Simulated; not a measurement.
**Geometry relaxation of CdPdI4 (part 1 of 2)**

The run: geometry relaxation of CdPdI4 (6 atoms in the cell). Method and program: DFT, r2SCAN+rVV10, plane waves, PAW, no spin polarisation.

The structure was built on a prototype by a generator; it need not be a known phase. The geometry comes from this level: PBEsol. Figures and captions count atoms from 1; the log counts them from 0 in places.

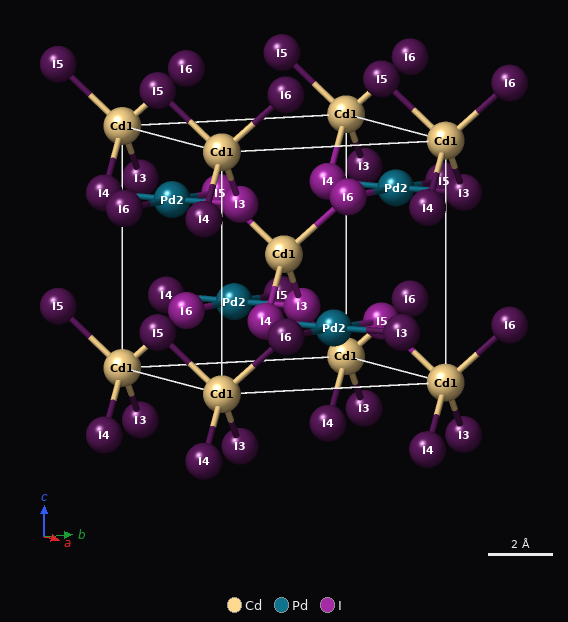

**Figure 1.** The starting structure (ball-and-stick view of the cell 2 times as large as that of the calculation, set on its symmetry axes, seen slightly off an axis; neighbours outside the cell are drawn fainter; atoms are numbered from 1 in the order of the input). Near neighbours in the crystal (not all of them lie inside the picture): Cd has 4 I at 2.81 Å; Pd has 4 I at 2.61 Å; I has 1 Cd at 2.81 Å and 1 Pd at 2.61 Å.

## Input
```yaml
crystal:
  lattice:
    - [-3.8457827535, 3.8457827535, 3.8273914812]
    - [3.8457827535, -3.8457827535, 3.8273914812]
    - [3.8457827535, 3.8457827535, -3.8273914812]
  atoms:
    - { symbol: Cd, position: [0.0, 0.0, 0.0] }
    - { symbol: Pd, position: [0.75, 0.25, 0.5] }
    - { symbol: I, position: [-0.0722797313, 0.5447959964, 0.9645394415] }
    - { symbol: I, position: [0.5802565548, -0.0368191728, 0.0354605585] }
    - { symbol: I, position: [1.0368191728, 1.0722797313, 0.6170757276] }
    - { symbol: I, position: [0.4552040036, 0.4197434452, 0.3829242724] }
kpoints:
  mp_grid: { grid: [4, 4, 4] }
hamiltonian:
  xc: r2scan
  dispersion: rvv10
scf:
  occupations: { method: fermi_dirac, width: 0.03 }
relax:
  f_tol: 0.01
  cell: {}
  max_steps: 120
output:
  write_density: true
  write_potential: true
  elf: true
  volumetric_format: npy
```

Machine: 2 threads of Intel Xeon @ 2.50GHz (Skylake/Cascade Lake), 189 GiB of memory available, shared host.

Launch command:
```bash
dft run input.yaml --threads 2 --pin off --max-ram 2211MiB --backend cpu --events-out ev --progress --plain --runs-dir out
```

## What the program printed
```
Engine: dft, x86_64-unknown-linux-gnu
Pseudopotentials: kind: paw
Pseudopotential: Cd, paw, valence charge 20, recommended cutoff 500 eV (meta_gga), Cd.paw
Pseudopotential: Pd, paw, valence charge 18, recommended cutoff 500 eV (meta_gga), Pd.paw
Pseudopotential: I, paw, valence charge 17, recommended cutoff 500 eV (meta_gga), I.paw
Functional definition: r2SCAN+rVV10
  parameter k0 = 0.174
  parameter k1 = 0.065
  parameter a1 = 4.9479
  exchange = r2scan_x(k0 = k0, k1 = k1, a1 = a1)
  correlation = r2scan_c + rvv10(11.95, 0.0093)
Crystal: 6 atoms, lattice volume = 226.429 Å³
Basis set: ecut = 500 eV, 5757 PW (Γ), exchange–correlation on 240×240×240 points (64 copies of the dense FFT grid, shifted against one another)
Bands: 64, of which v1, the nominal top of the filled ones, is band 53 counted from 1 (52 counted from 0)
Symmetry: 4 space group operations
Space group: I-4 (ITA 82), of the structure as read, at distance tolerance 6.1e-5 Å
k-points: 14 of 64 (time reversal used)
Non-local potential: Cd, projectors of the file, l = 0: 3, l = 1: 2, l = 2: 2, l = 3: 1
Non-local potential: Pd, projectors of the file, l = 0: 2, l = 1: 2, l = 2: 2, l = 3: 1
Non-local potential: I, projectors of the file, l = 0: 2, l = 1: 2, l = 2: 2, l = 3: 2
PAW form: soft (Blöchl's): semilocal exchange-correlation on the pseudo side does not see the compensation charge
rVV10 density: all electrons in the spheres
PAW frozen core: Cd, regenerated for the run's functional (the file was generated under x = pbe(κ = 0.804, μ = 0.2195149727645171), c = pbe(β = 0.06672455060314922))
PAW frozen core: Pd, regenerated for the run's functional (the file was generated under x = pbe(κ = 0.804, μ = 0.2195149727645171), c = pbe(β = 0.06672455060314922))
PAW frozen core: I, regenerated for the run's functional (the file was generated under x = pbe(κ = 0.804, μ = 0.2195149727645171), c = pbe(β = 0.06672455060314922))
PAW one-centre angular grid: Cd, 590 points (default); XC on 160 Gauss nodes
PAW one-centre angular grid: Pd, 590 points (default); XC on 160 Gauss nodes
PAW one-centre angular grid: I, 590 points (default); XC on 160 Gauss nodes
Initial density: superposition of atomic densities (neutral atoms: chi_scale 0, normalization atom), corrected by the library's trained network
Initial wavefunctions: pseudopotential atomic-orbital guess
Functional: x = r2scan, c = r2scan + rvv10(b = 11.95, C = 0.0093); τ floored in thin density (d = 2e-4 eV/Å³)
SCF iter   1: F=—  HF=-45356.470762 eV  |F-HF|=—  |Δ(HF+E_count)|=         —  Δρ=4.75e-3  dr2=3.04e-2  dr2_τ=4.95e-2  ethr=1.77e-3  ⟨swp⟩=7.8  Hψ=3895  notcnv=0  defer=12
preconditioner: auto → Resta (q_TF=auto, 2.404 Å⁻¹)  ε∞=3.5  [insulator: Δε(μ)=1.231 eV  Ē_g=10.974 eV  σ=0.030 eV  W_gap=1.00  n_scr=54 (ndim 8)  ℏωp=17.4 eV  f_vac=0.197  D(μ)=0.00/eV (n_scr^D=0)  ε∞_Penn≈3.5]
SCF iter   2: F=—  HF=-45356.506338 eV  |F-HF|=—  |Δ(HF+E_count)|=   3.56e-2  Δρ=2.43e-3  dr2=7.90e-3  dr2_τ=8.04e-4  ethr=2.86e-5  ⟨swp⟩=3.8  Hψ=2172  notcnv=0  defer=75
SCF iter   3: F=—  HF=-45356.507681 eV  |F-HF|=—  |Δ(HF+E_count)|=   1.34e-3  Δρ=6.49e-4  dr2=1.16e-3  dr2_τ=4.20e-5  ethr=7.45e-6  ⟨swp⟩=2.3  Hψ=1600  notcnv=0  defer=75
SCF iter   4: F=—  HF=-45356.507668 eV  |F-HF|=—  |Δ(HF+E_count)|=   1.28e-5  Δρ=3.36e-4  dr2=5.21e-4  dr2_τ=3.34e-5  ethr=1.09e-6  ⟨swp⟩=2.0  Hψ=1549  notcnv=0  defer=75
SCF iter   5: F=—  HF=-45356.507619 eV  |F-HF|=—  |Δ(HF+E_count)|=   4.89e-5  Δρ=1.84e-4  dr2=8.03e-5  dr2_τ=5.93e-6  ethr=4.92e-7  ⟨swp⟩=2.0  Hψ=1034  notcnv=0  defer=75
SCF iter   6: F=—  HF=-45356.507509 eV  |F-HF|=—  |Δ(HF+E_count)|=   1.10e-4  Δρ=5.51e-5  dr2=8.82e-6  dr2_τ=1.30e-7  ethr=7.57e-8  ⟨swp⟩=2.0  Hψ=1493  notcnv=0  defer=75
SCF iter   7: F=—  HF=-45356.507511 eV  |F-HF|=—  |Δ(HF+E_count)|=   1.72e-6  Δρ=1.29e-5  dr2=4.87e-7  dr2_τ=1.65e-8  ethr=8.32e-9  ⟨swp⟩=2.0  Hψ=1493  notcnv=0  defer=75
SCF iter   8: F=-45356.507511 eV  HF=-45356.507511 eV  |F-HF|=4.49e-9  |Δ(HF+E_count)|=   1.10e-7  Δρ=5.00e-6  dr2=4.97e-8  dr2_τ=1.82e-9  ethr=9.43e-11  ⟨swp⟩=10.2  Hψ=5660  notcnv=0
SCF 1 converged in 8 iterations: F = -45356.507511 eV  dr2 = 4.97e-8
  greatest PAW one-centre occupation: 1.003 electrons in one spin orbital (limit 2), on the Pd atom at site 1 (counted from 0), in its partial waves of l = 0
relax step   1: F+E_penalty+E_count = -45356.50751087 eV  Δ(F+E_penalty+E_count) = +0.000e0 eV  max|allowed force component| = 1.900e-1 eV/Å  Δτ_max = 0.0000 Å  P = +0.736 GPa  Ω = 226.429 Å³  (8 SCF iters, dr2 threshold 1.00e-7 eV, accepted)
Crystal: 6 atoms, lattice volume = 225.485 Å³
Basis set: ecut = 500 eV, 5741 PW (Γ), exchange–correlation on 240×240×240 points (64 copies of the dense FFT grid, shifted against one another)
rVV10 density: all electrons in the spheres
Initial density: handed on by an earlier stage of this run
Initial wavefunctions: those handed on with the density
iter 1 solved again at ethr=2.17e-5 eV; its pass at ethr=3.10e-3 eV (dr2=2.30e-2 eV) is discarded
SCF iter   1: F=—  HF=-45356.496926 eV  |F-HF|=—  |Δ(HF+E_count)|=         —  Δρ=3.70e-3  dr2=2.65e-2  dr2_τ=1.54e-1  ethr=2.17e-5  ⟨swp⟩=3.7  Hψ=4136  notcnv=0
preconditioner: auto → Resta (q_TF=auto, 2.406 Å⁻¹)  ε∞=3.6  [insulator: Δε(μ)=1.074 eV  Ē_g=10.885 eV  σ=0.030 eV  W_gap=1.00  n_scr=54 (ndim 8)  ℏωp=17.5 eV  f_vac=0.182  D(μ)=0.00/eV (n_scr^D=0)  ε∞_Penn≈3.6]
SCF iter   2: F=—  HF=-45356.518221 eV  |F-HF|=—  |Δ(HF+E_count)|=   2.13e-2  Δρ=2.30e-3  dr2=7.06e-3  dr2_τ=5.68e-4  ethr=2.17e-5  ⟨swp⟩=4.3  Hψ=2124  notcnv=0
SCF iter   3: F=—  HF=-45356.519138 eV  |F-HF|=—  |Δ(HF+E_count)|=   9.17e-4  Δρ=1.14e-3  dr2=1.82e-3  dr2_τ=1.90e-4  ethr=6.66e-6  ⟨swp⟩=2.0  Hψ=1716  notcnv=0
SCF iter   4: F=—  HF=-45356.519603 eV  |F-HF|=—  |Δ(HF+E_count)|=   4.65e-4  Δρ=3.13e-4  dr2=1.38e-4  dr2_τ=7.92e-6  ethr=1.71e-6  ⟨swp⟩=2.4  Hψ=1342  notcnv=0
SCF iter   5: F=—  HF=-45356.519621 eV  |F-HF|=—  |Δ(HF+E_count)|=   1.80e-5  Δρ=6.89e-5  dr2=1.06e-5  dr2_τ=3.98e-7  ethr=1.30e-7  ⟨swp⟩=2.0  Hψ=1246  notcnv=0
SCF iter   6: F=—  HF=-45356.519629 eV  |F-HF|=—  |Δ(HF+E_count)|=   8.12e-6  Δρ=1.83e-5  dr2=7.62e-7  dr2_τ=2.76e-8  ethr=9.97e-9  ⟨swp⟩=2.0  Hψ=1246  notcnv=0
SCF iter   7: F=-45356.519630 eV  HF=-45356.519630 eV  |F-HF|=4.54e-9  |Δ(HF+E_count)|=   8.24e-7  Δρ=6.10e-6  dr2=8.62e-8  dr2_τ=2.05e-9  ethr=5.66e-10  ⟨swp⟩=11.0  Hψ=5648  notcnv=0
SCF 2 converged in 7 iterations: F = -45356.519630 eV  dr2 = 8.62e-8
relax step   2: F+E_penalty+E_count = -45356.51962973 eV  Δ(F+E_penalty+E_count) = -1.212e-2 eV  max|allowed force component| = 1.379e-1 eV/Å  Δτ_max = 0.0745 Å  P = -0.584 GPa  Ω = 225.485 Å³  energy of the carried Pulay correction = +2.640e-4 eV  (7 SCF iters, dr2 threshold 6.00e-7 eV, accepted)
Crystal: 6 atoms, lattice volume = 224.968 Å³
Basis set: ecut = 500 eV, 5721 PW (Γ), exchange–correlation on 240×240×240 points (64 copies of the dense FFT grid, shifted against one another)
rVV10 density: all electrons in the spheres
iter 1 solved again at ethr=3.52e-6 eV; its pass at ethr=3.10e-3 eV (dr2=3.73e-3 eV) is discarded
SCF iter   1: F=—  HF=-45356.519704 eV  |F-HF|=—  |Δ(HF+E_count)|=         —  Δρ=1.50e-3  dr2=4.38e-3  dr2_τ=2.19e-2  ethr=3.52e-6  ⟨swp⟩=3.1  Hψ=3872  notcnv=0
preconditioner: auto → Resta (q_TF=auto, 2.407 Å⁻¹)  ε∞=3.6  [insulator: Δε(μ)=1.184 eV  Ē_g=10.923 eV  σ=0.030 eV  W_gap=1.00  n_scr=54 (ndim 8)  ℏωp=17.5 eV  f_vac=0.184  D(μ)=0.00/eV (n_scr^D=0)  ε∞_Penn≈3.6]
SCF iter   2: F=—  HF=-45356.529441 eV  |F-HF|=—  |Δ(HF+E_count)|=   9.74e-3  Δρ=7.89e-4  dr2=7.64e-4  dr2_τ=4.93e-5  ethr=3.52e-6  ⟨swp⟩=3.1  Hψ=1905  notcnv=0
SCF iter   3: F=—  HF=-45356.529584 eV  |F-HF|=—  |Δ(HF+E_count)|=   1.43e-4  Δρ=3.89e-4  dr2=2.68e-4  dr2_τ=2.58e-5  ethr=7.21e-7  ⟨swp⟩=2.0  Hψ=1568  notcnv=0
SCF iter   4: F=—  HF=-45356.529479 eV  |F-HF|=—  |Δ(HF+E_count)|=   1.05e-4  Δρ=1.32e-4  dr2=2.83e-5  dr2_τ=1.49e-6  ethr=2.53e-7  ⟨swp⟩=2.0  Hψ=1105  notcnv=0
SCF iter   5: F=—  HF=-45356.529488 eV  |F-HF|=—  |Δ(HF+E_count)|=   9.31e-6  Δρ=2.64e-5  dr2=2.03e-6  dr2_τ=5.23e-8  ethr=2.67e-8  ⟨swp⟩=2.0  Hψ=1246  notcnv=0
SCF iter   6: F=-45356.529489 eV  HF=-45356.529489 eV  |F-HF|=7.35e-8  |Δ(HF+E_count)|=   1.01e-6  Δρ=8.47e-6  dr2=2.42e-7  dr2_τ=4.89e-9  ethr=5.66e-10  ⟨swp⟩=11.9  Hψ=5847  notcnv=0
SCF 3 converged in 6 iterations: F = -45356.529489 eV  dr2 = 2.42e-7
relax step   3: F+E_penalty+E_count = -45356.52948891 eV  Δ(F+E_penalty+E_count) = -9.859e-3 eV  max|allowed force component| = 2.255e-2 eV/Å  Δτ_max = 0.0278 Å  P = -0.068 GPa  Ω = 224.968 Å³  energy of the carried Pulay correction = +4.092e-4 eV  (6 SCF iters, dr2 threshold 6.00e-7 eV, accepted)
Crystal: 6 atoms, lattice volume = 224.057 Å³
Basis set: ecut = 500 eV, 5657 PW (Γ), exchange–correlation on 240×240×240 points (64 copies of the dense FFT grid, shifted against one another)
rVV10 density: all electrons in the spheres
iter 1 solved again at ethr=3.27e-7 eV; its pass at ethr=3.10e-3 eV (dr2=3.46e-4 eV) is discarded
SCF iter   1: F=—  HF=-45356.528184 eV  |F-HF|=—  |Δ(HF+E_count)|=         —  Δρ=3.86e-4  dr2=4.66e-4  dr2_τ=2.02e-3  ethr=3.27e-7  ⟨swp⟩=3.1  Hψ=4043  notcnv=0
preconditioner: auto → Resta (q_TF=auto, 2.408 Å⁻¹)  ε∞=3.6  [insulator: Δε(μ)=1.185 eV  Ē_g=10.943 eV  σ=0.030 eV  W_gap=1.00  n_scr=54 (ndim 8)  ℏωp=17.5 eV  f_vac=0.183  D(μ)=0.00/eV (n_scr^D=0)  ε∞_Penn≈3.6]
SCF iter   2: F=—  HF=-45356.530159 eV  |F-HF|=—  |Δ(HF+E_count)|=   1.98e-3  Δρ=2.45e-4  dr2=1.08e-4  dr2_τ=1.39e-5  ethr=3.27e-7  ⟨swp⟩=2.7  Hψ=1802  notcnv=0
SCF iter   3: F=—  HF=-45356.530147 eV  |F-HF|=—  |Δ(HF+E_count)|=   1.20e-5  Δρ=1.09e-4  dr2=1.44e-5  dr2_τ=1.52e-6  ethr=1.02e-7  ⟨swp⟩=2.0  Hψ=1563  notcnv=0
SCF iter   4: F=—  HF=-45356.530092 eV  |F-HF|=—  |Δ(HF+E_count)|=   5.50e-5  Δρ=4.43e-5  dr2=1.94e-6  dr2_τ=1.83e-7  ethr=1.36e-8  ⟨swp⟩=2.3  Hψ=1231  notcnv=0
SCF iter   5: F=—  HF=-45356.530094 eV  |F-HF|=—  |Δ(HF+E_count)|=   1.44e-6  Δρ=9.45e-6  dr2=1.51e-7  dr2_τ=5.33e-9  ethr=1.83e-9  ⟨swp⟩=2.0  Hψ=1231  notcnv=0
SCF iter   6: F=-45356.530094 eV  HF=-45356.530094 eV  |F-HF|=5.19e-9  |Δ(HF+E_count)|=   8.83e-8  Δρ=2.25e-6  dr2=1.58e-8  dr2_τ=5.80e-10  ethr=3.00e-11  ⟨swp⟩=10.1  Hψ=5092  notcnv=0
SCF 4 converged in 6 iterations: F = -45356.530094 eV  dr2 = 1.58e-8
relax step   4: F+E_penalty+E_count = -45356.53009368 eV  Δ(F+E_penalty+E_count) = -6.048e-4 eV  max|allowed force component| = 6.653e-3 eV/Å  Δτ_max = 0.0058 Å  P = +0.022 GPa  Ω = 224.057 Å³  energy of the carried Pulay correction = +6.655e-4 eV  (6 SCF iters, dr2 threshold 3.18e-8 eV, accepted)
rVV10 density: all electrons in the spheres
Initial wavefunctions: pseudopotential atomic-orbital guess (no wavefunctions were taken with the density)
iter 1 solved again at ethr=7.05e-7 eV; its pass at ethr=3.10e-3 eV (dr2=7.47e-4 eV) is discarded
SCF iter   1: F=—  HF=-45356.529545 eV  |F-HF|=—  |Δ(HF+E_count)|=         —  Δρ=3.22e-5  dr2=1.33e-7  dr2_τ=6.89e-7  ethr=7.05e-7  ⟨swp⟩=3.7  Hψ=6261  notcnv=0
eigensolver tolerance schedule: the retry pair's looser diagonalisation over-reported the residual by 5599.35 of it (diagonalisation noise at an unbounded share of the residual, at the tolerance the schedule requests for it); recorded, not acted on — ethr = c·dr2/N_el stays at c = 1.0e-1
preconditioner: auto → Resta (q_TF=auto, 2.408 Å⁻¹)  ε∞=3.6  [insulator: Δε(μ)=1.183 eV  Ē_g=10.939 eV  σ=0.030 eV  W_gap=1.00  n_scr=54 (ndim 8)  ℏωp=17.5 eV  f_vac=0.183  D(μ)=0.00/eV (n_scr^D=0)  ε∞_Penn≈3.6]
SCF iter   2: F=—  HF=-45356.529468 eV  |F-HF|=—  |Δ(HF+E_count)|=   7.61e-5  Δρ=1.63e-5  dr2=4.18e-8  dr2_τ=2.39e-7  ethr=1.26e-10  ⟨swp⟩=3.6  Hψ=1968  notcnv=0
SCF iter   3: F=—  HF=-45356.529471 eV  |F-HF|=—  |Δ(HF+E_count)|=   2.18e-6  Δρ=3.70e-6  dr2=3.07e-8  dr2_τ=5.49e-9  ethr=3.94e-11  ⟨swp⟩=2.0  Hψ=1246  notcnv=0
SCF iter   4: F=—  HF=-45356.529471 eV  |F-HF|=—  |Δ(HF+E_count)|=   2.11e-8  Δρ=8.21e-7  dr2=7.64e-10  dr2_τ=3.23e-10  ethr=2.90e-11  ⟨swp⟩=2.0  Hψ=1563  notcnv=0
SCF iter   5: F=—  HF=-45356.529471 eV  |F-HF|=—  |Δ(HF+E_count)|=   2.31e-9  Δρ=2.33e-7  dr2=1.83e-10  dr2_τ=1.33e-11  ethr=1.00e-12  ⟨swp⟩=2.0  Hψ=1246  notcnv=0
SCF iter   6: F=-45356.529471 eV  HF=-45356.529471 eV  |F-HF|=7.28e-11  |Δ(HF+E_count)|=  8.00e-11  Δρ=1.04e-7  dr2=2.31e-11  dr2_τ=5.42e-12  ethr=1.00e-12  ⟨swp⟩=8.8  Hψ=4500  notcnv=0
SCF 5 converged in 6 iterations: F = -45356.529471 eV  dr2 = 2.31e-11
relax step   5: F+E_penalty+E_count = -45356.52947068 eV  Δ(F+E_penalty+E_count) = +6.230e-4 eV  max|allowed force component| = 6.656e-3 eV/Å  Δτ_max = 0.0000 Å  P = +0.020 GPa  Ω = 224.057 Å³  stress off target by 3.05e-2 GPa  SCF on the basis re-selected at this cell (its energy is not comparable with the rows above)  (6 SCF iters)
```

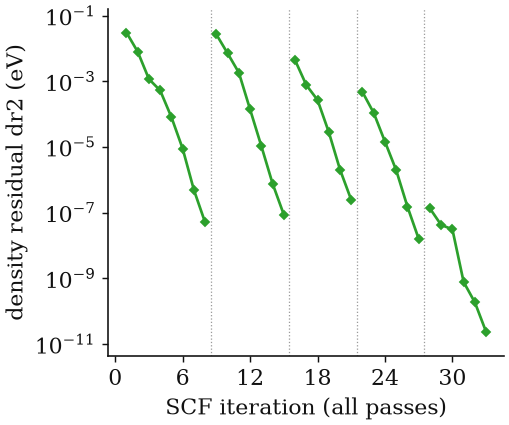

**Figure 2.** Convergence of the self-consistent field: density residual dr2 against the SCF iteration. The dotted lines part the SCF passes of the relaxation: geometry steps, rejected trials and re-solves on a re-selected basis. The 5 passes take 6 to 8 iterations each, 33 in all.

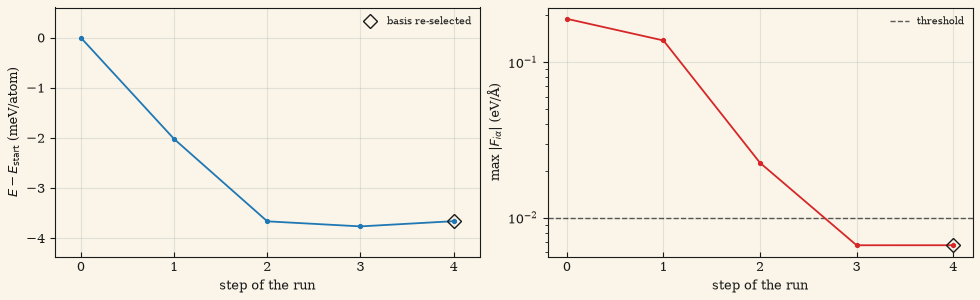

**Figure 3.** Progress of the relaxation, step by step (the first geometry is step 0 here and step 1 in the log).

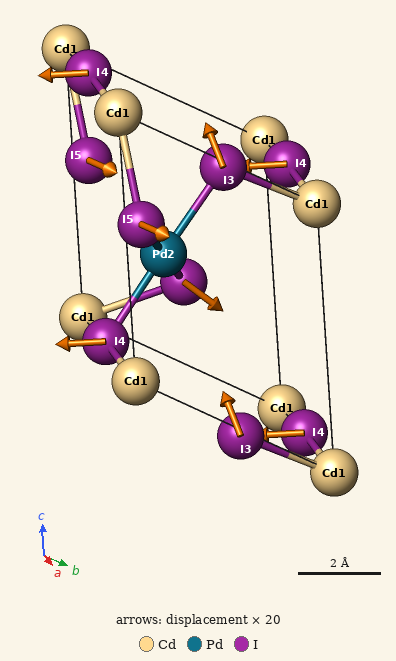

**Figure 4.** The starting structure with the displacements (without the part carried along by the change of the cell) as orange arrows, magnified 20 times (ball-and-stick view of the cell of the calculation, seen slightly off an axis). The energy falls by 3.8 meV per atom in 3 geometry steps. Largest force component: 0.19 eV/Å at the start, 0.0067 eV/Å at the end. Pressure: 0.74 GPa at the start and 0.02 GPa at the end. The largest moves relative to the cell, 0.064 Å, are those of I3, I4, I5 and I6. Cd and Pd stay in place. The drawn cell changes as follows: a = b = c 6.650 → 6.627 Å (−0.3 %), γ 109.7° → 109.9°; the volume changes by −1.0 %. Distances before and after: Pd2–I3 2.606 → 2.635 Å, Cd1–I3 2.814 → 2.830 Å. The space group stays I-4 (No. 82). A last SCF at the same geometry on a re-selected plane-wave basis shifts the energy by +0.1 meV per atom. (Atoms are counted from 1 in the order of the input.)

The r2SCAN+rVV10 relaxation behind this (6 atoms in its input) took 5.5 min on 2 threads of Intel Xeon at 2.5 GHz (Skylake/Cascade Lake). The machine was shared, and the program was a development build.
